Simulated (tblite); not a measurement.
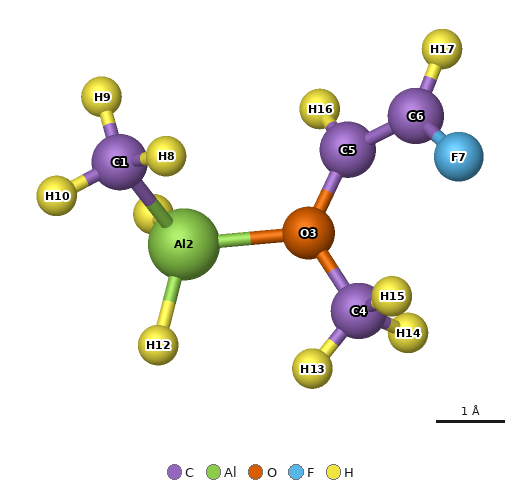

The starting structure (ball-and-stick view, seen on its broad side; atoms are numbered from 1 in the order of the input). Sticks mark near contacts. Bond lengths as drawn: Al–C 2.01 Å, Al–H 1.57 to 1.60 Å, Al–O 1.86 Å, C–C 1.30 Å, C–F 1.35 Å, C–H 1.09 to 1.13 Å and C–O 1.39 to 1.42 Å.

Run report: C₄H₁₀AlFO, geometry relaxation (part 1 of 2)

The run: geometry relaxation of C₄H₁₀AlFO. Method and program: GFN2-xTB geometry optimisation, gas phase (tblite 0.8.0).

It belongs to a series of runs on one base structure; here: S replaced by O.

Input:
```
{"job": {"kind": "relax", "xc": "GFN2-xTB", "basis": "xTB"}, "charge": 0, "multiplicity": 1}
C      2.241100    -0.716500    -0.935300
Al     0.512500     0.164900    -1.455700
O     -0.622700     0.306400     0.014600
C     -1.032800     1.607300     0.426000
C     -1.052800    -0.864100     0.634200
C     -1.233800    -1.004500     1.913000
F     -1.031200    -0.035000     2.834200
H      2.406000    -0.434900     0.150000
H      2.254100    -1.798800    -1.102700
H      3.049500    -0.271200    -1.544700
H     -0.147100    -0.765900    -2.576100
H      0.784300     1.611900    -1.999500
H     -0.556100     2.369400    -0.223800
H     -2.111300     1.781200     0.361000
H     -0.648700     1.769100     1.468400
H     -1.254000    -1.735800     0.008000
H     -1.563900    -1.971500     2.317500
```

The first line tells a small driver script what to run in tblite; the rest is the geometry in Å.

Run as:
```bash
OMP_NUM_THREADS=1 python <driver script> task.json out
```

Output:
```
step      E/eV     max force
  0    -638.84864    2.322
  1    -639.03507    1.806
  2    -639.21191    1.246
  3    -639.33753    0.718
  4    -639.39497    0.579
  5    -639.42428    0.472
  6    -639.45080    0.380
  7    -639.46776    0.395
  8    -639.47918    0.303
  9    -639.48823    0.258
 10    -639.49813    0.277
 11    -639.50740    0.315
 12    -639.51621    0.304
 13    -639.52457    0.228
 14    -639.53103    0.173
 15    -639.53530    0.158
 16    -639.53905    0.216
 17    -639.54299    0.186
 18    -639.54703    0.139
 19    -639.55088    0.173
 20    -639.55517    0.304
 21    -639.56148    0.403
 22    -639.57064    0.403
 23    -639.57984    0.257
 24    -639.58578    0.153
 25    -639.58912    0.153
 26    -639.59208    0.219
 27    -639.59655    0.240
 28    -639.60197    0.200
 29    -639.60717    0.161
 30    -639.61191    0.188
 31    -639.61681    0.197
 32    -639.62162    0.201
 33    -639.62594    0.160
 34    -639.62912    0.121
 35    -639.63128    0.125
 36    -639.63303    0.131
 37    -639.63433    0.105
 38    -639.63547    0.089
 39    -639.63641    0.072
 40    -639.63757    0.091
 41    -639.63835    0.093
 42    -639.63949    0.091
 43    -639.64040    0.077
 44    -639.64131    0.055
 45    -639.64204    0.058
 46    -639.64271    0.067
 47    -639.64339    0.082
 48    -639.64417    0.069
 49    -639.64492    0.070
 50    -639.64560    0.059
 51    -639.64627    0.056
 52    -639.64703    0.065
 53    -639.64778    0.055
 54    -639.64827    0.045
 55    -639.64850    0.035
 56    -639.64865    0.030
 57    -639.64882    0.029
 58    -639.64899    0.030
 59    -639.64911    0.029
 60    -639.64920    0.025
 61    -639.64932    0.033
 62    -639.64952    0.041
 63    -639.64978    0.043
 64    -639.65007    0.050
 65    -639.65034    0.050
 66    -639.65061    0.049
 67    -639.65087    0.044
 68    -639.65107    0.030
 69    -639.65121    0.027
 70    -639.65133    0.033
 71    -639.65147    0.035
 72    -639.65167    0.039
 73    -639.65189    0.036
 74    -639.65211    0.032
 75    -639.65232    0.039
 76    -639.65252    0.039
 77    -639.65271    0.040
 78    -639.65295    0.048
 79    -639.65324    0.048
 80    -639.65359    0.050
 81    -639.65393    0.057
 82    -639.65425    0.054
 83    -639.65460    0.044
 84    -639.65494    0.044
 85    -639.65516    0.039
 86    -639.65528    0.037
 87    -639.65537    0.019
 88    -639.65546    0.024
 89    -639.65555    0.026
 90    -639.65567    0.027
 91    -639.65577    0.025
 92    -639.65586    0.021
 93    -639.65595    0.023
 94    -639.65605    0.023
 95    -639.65612    0.018
 96    -639.65616    0.012
 97    -639.65618    0.013
 98    -639.65620    0.012
 99    -639.65622    0.010
```

Trajectory as extended XYZ (Å, eV, eV/Å), 28 of the 100 frames kept, from step=0 to step=99:
```
17
Properties=species:S:1:pos:R:3:forces:R:3 step=0 energy=-638.84864
C     2.2411   -0.7165   -0.9353   -0.6130   0.7990   0.6690
Al    0.5125    0.1649   -1.4557    1.3500  -0.5770  -1.7990
O    -0.6227    0.3064    0.0146   -0.3060  -0.3720  -0.8700
C    -1.0328    1.6073    0.4260    0.4720   0.4510   1.2910
C    -1.0528   -0.8641    0.6342    0.0520   0.9370  -1.2140
C    -1.2338   -1.0045    1.9130   -0.3430  -0.6070   1.8650
F    -1.0312   -0.0350    2.8342   -0.1690  -0.5000  -0.2730
H     2.4060   -0.4349    0.1500    0.5290  -0.7340  -0.8070
H     2.2541   -1.7988   -1.1027    0.2860   0.1780   0.4140
H     3.0495   -0.2712   -1.5447   -0.2990  -0.2570   0.4680
H    -0.1471   -0.7659   -2.5761   -0.5450   0.1540   0.4840
H     0.7843    1.6119   -1.9995   -0.4520   0.2770   0.3550
H    -0.5561    2.3694   -0.2238    0.0440  -0.6980   0.0660
H    -2.1113    1.7812    0.3610    0.0460  -0.3910   0.1410
H    -0.6487    1.7691    1.4684   -0.5440   0.1160  -0.7120
H    -1.2540   -1.7358    0.0080    0.3190   0.5640  -0.2160
H    -1.5639   -1.9715    2.3175    0.1750   0.6590   0.1360
17
Properties=species:S:1:pos:R:3:forces:R:3 step=4 energy=-639.39497
C     2.2103   -0.6936   -0.9077    0.3000  -0.1190   0.1650
Al    0.6110    0.1330   -1.6245   -0.2630   0.3080  -0.0010
O    -0.6575    0.3106   -0.0507   -0.0360  -0.0380   0.0300
C    -1.0194    1.5989    0.4510    0.0290  -0.1450  -0.0640
C    -1.0667   -0.8137    0.6240    0.0820   0.0840  -0.2060
C    -1.2353   -1.0116    1.9211   -0.0100   0.1430   0.0410
F    -1.0457   -0.0581    2.8461   -0.0650   0.0430   0.1570
H     2.4707   -0.4959    0.1260    0.1920  -0.0290   0.3870
H     2.2764   -1.7671   -1.0562    0.0100  -0.3600   0.0520
H     3.0277   -0.2879   -1.5014    0.2790   0.1250  -0.0970
H    -0.2170   -0.7609   -2.5401   -0.5180  -0.1800  -0.1850
H     0.7344    1.6448   -1.9658   -0.2070   0.1830  -0.0150
H    -0.5429    2.3095   -0.2190    0.1320   0.0240  -0.0920
H    -2.0981    1.7404    0.3844   -0.1150  -0.1020   0.1040
H    -0.6751    1.7830    1.4680    0.0240  -0.1560   0.0140
H    -1.2186   -1.6706   -0.0168    0.1120   0.1070  -0.2280
H    -1.5612   -1.9489    2.3504    0.0540   0.1110  -0.0610
17
Properties=species:S:1:pos:R:3:forces:R:3 step=7 energy=-639.46776
C     2.2339   -0.7023   -0.8888    0.0240   0.0610   0.0430
Al    0.6097    0.1471   -1.6608   -0.0530  -0.2280   0.3180
O    -0.6662    0.3125   -0.0675    0.1230   0.0170  -0.0520
C    -1.0176    1.5873    0.4458    0.0020   0.1490   0.0840
C    -1.0637   -0.8005    0.6137    0.0700  -0.0420   0.0390
C    -1.2347   -0.9947    1.9146   -0.0180   0.0390   0.0210
F    -1.0571   -0.0572    2.8650   -0.0560   0.0550  -0.0940
H     2.5080   -0.5152    0.1590    0.0050  -0.0440  -0.1190
H     2.2837   -1.7890   -1.0372    0.0420   0.0570   0.0240
H     3.0503   -0.2827   -1.4954    0.0800  -0.1080   0.1190
H    -0.2914   -0.7745   -2.5482   -0.1720   0.1090   0.0340
H     0.6965    1.6756   -1.9611   -0.1580   0.0700  -0.0940
H    -0.5281    2.2954   -0.2245   -0.0680   0.0280   0.0450
H    -2.1028    1.7188    0.4019    0.0230  -0.0010   0.0050
H    -0.6764    1.7663    1.4706    0.0530  -0.1840  -0.1430
H    -1.1964   -1.6428   -0.0481    0.0520  -0.0540  -0.0740
H    -1.5546   -1.9321    2.3499    0.0510   0.0740  -0.1570
17
Properties=species:S:1:pos:R:3:forces:R:3 step=11 energy=-639.50740
C     2.2504   -0.7030   -0.8779   -0.0450  -0.0220  -0.0340
Al    0.5881    0.1250   -1.6187   -0.0340   0.1610  -0.1830
O    -0.6491    0.3189   -0.0785   -0.0150   0.0170  -0.0230
C    -1.0162    1.5890    0.4437    0.0440  -0.1110  -0.0350
C    -1.0434   -0.7975    0.6026    0.0390   0.0490  -0.0940
C    -1.2349   -0.9751    1.9023    0.0250  -0.0240  -0.1110
F    -1.0758   -0.0393    2.8552   -0.0530   0.0440  -0.1110
H     2.5294   -0.5302    0.1654   -0.0150   0.0240   0.0950
H     2.2961   -1.7893   -1.0234   -0.0010  -0.0250  -0.0130
H     3.0825   -0.3014   -1.4695    0.0250  -0.0120   0.0030
H    -0.3643   -0.7564   -2.5374    0.0180   0.1010   0.2370
H     0.6409    1.6885   -1.9751   -0.0990  -0.2930   0.0620
H    -0.5344    2.3040   -0.2205   -0.0460   0.0860   0.0180
H    -2.1022    1.7093    0.4117    0.0260  -0.0060   0.0020
H    -0.6585    1.7243    1.4599    0.0680   0.0580   0.1080
H    -1.1715   -1.6366   -0.0712    0.0800   0.0070   0.0830
H    -1.5440   -1.9182    2.3205   -0.0190  -0.0540  -0.0030
17
Properties=species:S:1:pos:R:3:forces:R:3 step=15 energy=-639.53530
C     2.2533   -0.7029   -0.8718    0.0660  -0.0280   0.0210
Al    0.5805    0.1257   -1.6216    0.1210  -0.0860   0.0550
O    -0.6375    0.3282   -0.0969    0.0020   0.0200   0.0180
C    -1.0051    1.5831    0.4461    0.0100   0.0960   0.0580
C    -1.0214   -0.7875    0.5807    0.0030  -0.0490  -0.0110
C    -1.2318   -0.9679    1.8757   -0.0110  -0.0080   0.0020
F    -1.1030   -0.0196    2.8217   -0.0570  -0.0070  -0.0220
H     2.5364   -0.5390    0.1768   -0.1330   0.0430   0.0050
H     2.3031   -1.7900   -1.0149   -0.0810  -0.0460  -0.0220
H     3.1065   -0.3195   -1.4465   -0.0240   0.0560  -0.0520
H    -0.4176   -0.7234   -2.4781   -0.0470  -0.1150   0.0480
H     0.5779    1.6460   -1.9754    0.0060   0.0960  -0.0440
H    -0.5500    2.3236   -0.2096    0.0190   0.0270   0.0280
H    -2.0924    1.6985    0.4217    0.0190  -0.0300   0.0690
H    -0.6344    1.7056    1.4636    0.0040   0.0770  -0.0350
H    -1.1334   -1.6351   -0.0776    0.0900  -0.0720  -0.0880
H    -1.5381   -1.9138    2.2952    0.0150   0.0260  -0.0300
17
Properties=species:S:1:pos:R:3:forces:R:3 step=18 energy=-639.54703
C     2.2651   -0.7096   -0.8682   -0.1110   0.0090  -0.0830
Al    0.5906    0.1201   -1.6168   -0.0550  -0.0870   0.0130
O    -0.6323    0.3354   -0.0995    0.0320   0.0230   0.0400
C    -0.9987    1.5916    0.4531   -0.0130  -0.0880  -0.0530
C    -1.0107   -0.7911    0.5672    0.0280   0.0310  -0.0200
C    -1.2318   -0.9664    1.8613   -0.0130  -0.0030  -0.0720
F    -1.1250   -0.0115    2.8030   -0.0540   0.0020  -0.0040
H     2.5159   -0.5334    0.1875   -0.0240  -0.0320  -0.0850
H     2.2920   -1.8008   -1.0162    0.0290   0.1100   0.0390
H     3.1138   -0.3165   -1.4473   -0.0320  -0.0590   0.0850
H    -0.4447   -0.7305   -2.4418    0.0380  -0.1080   0.0500
H     0.5540    1.6378   -1.9820    0.0570   0.0890  -0.0480
H    -0.5534    2.3391   -0.2011    0.0040  -0.0080  -0.0030
H    -2.0861    1.6901    0.4383   -0.0210   0.0310   0.0690
H    -0.6213    1.7136    1.4644    0.0450   0.0650   0.0680
H    -1.1005   -1.6454   -0.0930    0.0970   0.0870  -0.0160
H    -1.5338   -1.9105    2.2802   -0.0080  -0.0640   0.0210
17
Properties=species:S:1:pos:R:3:forces:R:3 step=22 energy=-639.57064
C     2.2487   -0.7121   -0.8816   -0.0050   0.0520   0.0720
Al    0.5833    0.0988   -1.6149   -0.2360   0.3110  -0.1010
O    -0.6076    0.3573   -0.0960    0.0220   0.0310   0.0150
C    -0.9850    1.5986    0.4701    0.0300   0.1760   0.1600
C    -0.9771   -0.7870    0.5382    0.0710   0.0120   0.0960
C    -1.2404   -0.9720    1.8218   -0.0340  -0.0290   0.1130
F    -1.1926   -0.0008    2.7568   -0.0810  -0.0680  -0.0070
H     2.4609   -0.5316    0.1786    0.0200   0.0110   0.0610
H     2.2791   -1.7973   -1.0092    0.0260  -0.1490  -0.0340
H     3.1187   -0.3287   -1.4238    0.0590   0.0050  -0.0220
H    -0.4802   -0.7884   -2.3476    0.0080  -0.1260  -0.0760
H     0.5308    1.6361   -2.0099    0.0590  -0.1700  -0.0100
H    -0.5641    2.3617   -0.1847   -0.0690  -0.0650  -0.0600
H    -2.0756    1.6834    0.4958    0.0600   0.0010   0.0030
H    -0.5832    1.7515    1.4757    0.0020  -0.1070  -0.0970
H    -0.9969   -1.6371   -0.1321    0.0500   0.0820  -0.0280
H    -1.5259   -1.9202    2.2519    0.0180   0.0330  -0.0840
17
Properties=species:S:1:pos:R:3:forces:R:3 step=26 energy=-639.59208
C     2.2322   -0.7113   -0.8871   -0.0130  -0.0170   0.0070
Al    0.5478    0.1119   -1.6220    0.1240  -0.1810   0.0050
O    -0.5875    0.3814   -0.0841   -0.0050   0.0210  -0.0070
C    -0.9727    1.6173    0.4928    0.0110  -0.0430  -0.0560
C    -0.9381   -0.7793    0.5308    0.0350   0.0490   0.0220
C    -1.2499   -0.9768    1.8006    0.0270   0.0170  -0.0040
F    -1.2610   -0.0017    2.7298   -0.0970  -0.0160   0.0950
H     2.4233   -0.5298    0.1795    0.0020   0.0010   0.0120
H     2.2721   -1.8045   -1.0074   -0.0500   0.0730  -0.0190
H     3.1261   -0.3392   -1.4049   -0.0710   0.0110   0.0030
H    -0.5057   -0.8552   -2.2956    0.0280   0.0460  -0.0880
H     0.5231    1.6217   -2.0393   -0.0370   0.0000  -0.0720
H    -0.5816    2.3729   -0.1851   -0.0360   0.0600  -0.0270
H    -2.0617    1.6810    0.5436   -0.0070   0.0240   0.0230
H    -0.5472    1.7648    1.4821    0.0720  -0.0100   0.0700
H    -0.9072   -1.6106   -0.1637    0.0310   0.0380   0.0640
H    -1.5189   -1.9305    2.2190   -0.0130  -0.0730  -0.0270
17
Properties=species:S:1:pos:R:3:forces:R:3 step=29 energy=-639.60717
C     2.2209   -0.7116   -0.8803   -0.0110  -0.0030  -0.0360
Al    0.5471    0.0924   -1.6308   -0.0920  -0.0810  -0.0370
O    -0.5750    0.4055   -0.0769    0.0830  -0.0460  -0.0880
C    -0.9573    1.6369    0.5090   -0.0130  -0.1290  -0.0950
C    -0.8964   -0.7611    0.5390   -0.0780   0.0360  -0.0370
C    -1.2515   -0.9788    1.7942   -0.0210   0.0390  -0.0370
F    -1.3409   -0.0122    2.7315   -0.0660  -0.0830   0.0330
H     2.3971   -0.5263    0.1874    0.0400  -0.0590   0.0130
H     2.2533   -1.8015   -1.0152   -0.0170   0.0080   0.0560
H     3.1160   -0.3423   -1.3938   -0.0100   0.0390   0.0080
H    -0.5174   -0.8901   -2.2864    0.0840   0.0920  -0.0420
H     0.5058    1.5929   -2.0796   -0.0290  -0.0060  -0.0620
H    -0.6105    2.3949   -0.1939    0.0550   0.0250   0.1450
H    -2.0459    1.6840    0.5811   -0.0240   0.0290   0.1070
H    -0.5034    1.7610    1.4925    0.0070   0.1440  -0.0660
H    -0.8342   -1.5814   -0.1673    0.0570  -0.0100   0.1190
H    -1.5148   -1.9502    2.1786    0.0350   0.0070   0.0200
17
Properties=species:S:1:pos:R:3:forces:R:3 step=33 energy=-639.62594
C     2.2032   -0.7115   -0.8765   -0.0130   0.0010   0.0280
Al    0.5310    0.0643   -1.6539    0.0290   0.1540   0.0340
O    -0.5487    0.4287   -0.0820   -0.1080   0.0240   0.0670
C    -0.9400    1.6448    0.5195    0.0020   0.1300   0.0900
C    -0.8609   -0.7343    0.5398    0.0030  -0.0480   0.0290
C    -1.2627   -0.9763    1.7764   -0.0650  -0.0090   0.0100
F    -1.4552   -0.0421    2.7312   -0.0170   0.0070  -0.0760
H     2.3689   -0.5361    0.1960    0.0250  -0.0330  -0.0290
H     2.2280   -1.8009   -1.0115    0.0480  -0.0310   0.0160
H     3.1027   -0.3378   -1.3784   -0.0030  -0.0090   0.0070
H    -0.5193   -0.9210   -2.2773   -0.0430  -0.0310  -0.1070
H     0.4765    1.5528   -2.1423   -0.0270  -0.0130  -0.0500
H    -0.6315    2.4269   -0.1717    0.0400   0.0090  -0.0110
H    -2.0253    1.6868    0.6526    0.0470  -0.0720  -0.0050
H    -0.4500    1.7914    1.4850    0.0080  -0.0060  -0.0420
H    -0.7244   -1.5563   -0.1498    0.0230  -0.1130   0.0500
H    -1.4991   -1.9675    2.1321    0.0500   0.0410  -0.0110
17
Properties=species:S:1:pos:R:3:forces:R:3 step=37 energy=-639.63433
C     2.1921   -0.7138   -0.8710    0.0070  -0.0150   0.0000
Al    0.5202    0.0668   -1.6582   -0.0340  -0.0580  -0.0400
O    -0.5487    0.4455   -0.0771    0.0110  -0.0340  -0.0350
C    -0.9287    1.6635    0.5344    0.0040  -0.0610  -0.0100
C    -0.8377   -0.7249    0.5437   -0.0180  -0.0230   0.0110
C    -1.2792   -0.9747    1.7647    0.0100   0.0170  -0.0150
F    -1.5304   -0.0535    2.7179   -0.0240   0.0290  -0.0980
H     2.3602   -0.5480    0.2013    0.0060   0.0050   0.0280
H     2.2226   -1.8041   -1.0068    0.0160   0.0030  -0.0200
H     3.0954   -0.3386   -1.3665   -0.0190  -0.0090  -0.0090
H    -0.5291   -0.9385   -2.2927    0.0470   0.0560   0.0040
H     0.4493    1.5307   -2.1922   -0.0110   0.0670  -0.0170
H    -0.6388    2.4495   -0.1623   -0.0190  -0.0410   0.0000
H    -2.0090    1.6795    0.6958    0.0040   0.0500   0.0120
H    -0.4103    1.8060    1.4822    0.0170   0.0100   0.0610
H    -0.6539   -1.5573   -0.1276    0.0020   0.0470   0.0510
H    -1.4811   -1.9759    2.1034    0.0000  -0.0430   0.0780
17
Properties=species:S:1:pos:R:3:forces:R:3 step=40 energy=-639.63757
C     2.1904   -0.7155   -0.8700    0.0090   0.0020   0.0150
Al    0.5198    0.0672   -1.6638    0.0080   0.0460   0.0030
O    -0.5540    0.4415   -0.0792    0.0130  -0.0180   0.0350
C    -0.9270    1.6598    0.5370    0.0000   0.0070   0.0200
C    -0.8416   -0.7282    0.5439    0.0020  -0.0270   0.0180
C    -1.2829   -0.9778    1.7645    0.0050   0.0060   0.0350
F    -1.5359   -0.0449    2.7055   -0.0470   0.0050  -0.0340
H     2.3638   -0.5507    0.2025   -0.0140   0.0090  -0.0010
H     2.2281   -1.8045   -1.0076   -0.0090  -0.0250  -0.0190
H     3.0913   -0.3395   -1.3679    0.0030   0.0200  -0.0210
H    -0.5226   -0.9306   -2.3005    0.0020   0.0100  -0.0220
H     0.4467    1.5404   -2.1972   -0.0020  -0.0140   0.0170
H    -0.6369    2.4442   -0.1622   -0.0130  -0.0430   0.0120
H    -2.0082    1.6826    0.6982    0.0380   0.0350   0.0160
H    -0.4082    1.8098    1.4882   -0.0240  -0.0580  -0.0660
H    -0.6522   -1.5627   -0.1184    0.0210  -0.0100  -0.0360
H    -1.4775   -1.9791    2.1160    0.0080   0.0600   0.0290
17
Properties=species:S:1:pos:R:3:forces:R:3 step=44 energy=-639.64131
C     2.1859   -0.7192   -0.8663   -0.0180   0.0160  -0.0480
Al    0.5157    0.0723   -1.6698    0.0280  -0.0120   0.0260
O    -0.5532    0.4394   -0.0741   -0.0190  -0.0100  -0.0300
C    -0.9193    1.6578    0.5464   -0.0100  -0.0240  -0.0350
C    -0.8301   -0.7336    0.5477    0.0240  -0.0030  -0.0030
C    -1.2898   -0.9778    1.7626   -0.0020   0.0200  -0.0200
F    -1.5926   -0.0336    2.6764   -0.0330   0.0010   0.0180
H     2.3581   -0.5552    0.2075   -0.0080  -0.0110  -0.0420
H     2.2282   -1.8090   -1.0123   -0.0210   0.0440   0.0090
H     3.0844   -0.3379   -1.3673   -0.0090   0.0100   0.0150
H    -0.5219   -0.9263   -2.3138    0.0030   0.0070   0.0000
H     0.4291    1.5398   -2.2189    0.0170  -0.0160   0.0500
H    -0.6432    2.4390   -0.1587    0.0470   0.0140  -0.0210
H    -1.9951    1.6939    0.7263   -0.0390  -0.0350   0.0070
H    -0.3876    1.8032    1.4869    0.0400  -0.0160   0.0220
H    -0.6095   -1.5647   -0.1106    0.0150   0.0020   0.0120
H    -1.4660   -1.9760    2.1271   -0.0150   0.0120   0.0420
17
Properties=species:S:1:pos:R:3:forces:R:3 step=48 energy=-639.64417
C     2.1821   -0.7160   -0.8740    0.0240   0.0090   0.0230
Al    0.5194    0.0763   -1.6689   -0.0640  -0.0100  -0.0230
O    -0.5603    0.4306   -0.0782   -0.0200   0.0070  -0.0130
C    -0.9184    1.6498    0.5449    0.0250   0.0190   0.0190
C    -0.8254   -0.7410    0.5508   -0.0200   0.0180   0.0130
C    -1.2943   -0.9749    1.7645   -0.0280  -0.0030   0.0270
F    -1.6218   -0.0226    2.6623   -0.0080   0.0240   0.0030
H     2.3546   -0.5580    0.1990   -0.0060   0.0220   0.0260
H     2.2244   -1.8040   -1.0166   -0.0100  -0.0210  -0.0390
H     3.0800   -0.3314   -1.3696    0.0330   0.0090  -0.0230
H    -0.5143   -0.9156   -2.3249   -0.0080  -0.0150   0.0050
H     0.4304    1.5424   -2.2077    0.0210   0.0340   0.0360
H    -0.6332    2.4292   -0.1610   -0.0080  -0.0100   0.0120
H    -1.9945    1.6938    0.7347    0.0460  -0.0330  -0.0360
H    -0.3772    1.7899    1.4839   -0.0070  -0.0200  -0.0330
H    -0.5943   -1.5711   -0.1044    0.0230  -0.0250   0.0350
H    -1.4643   -1.9652    2.1541    0.0070  -0.0060  -0.0300
```

Run time: the GFN2-xTB geometry optimisation behind this (17 atoms in its input) took 1.1 s of wall time on one thread of Arm Neoverse N1, with a peak memory of 0.18 GiB. The host was shared with other jobs.
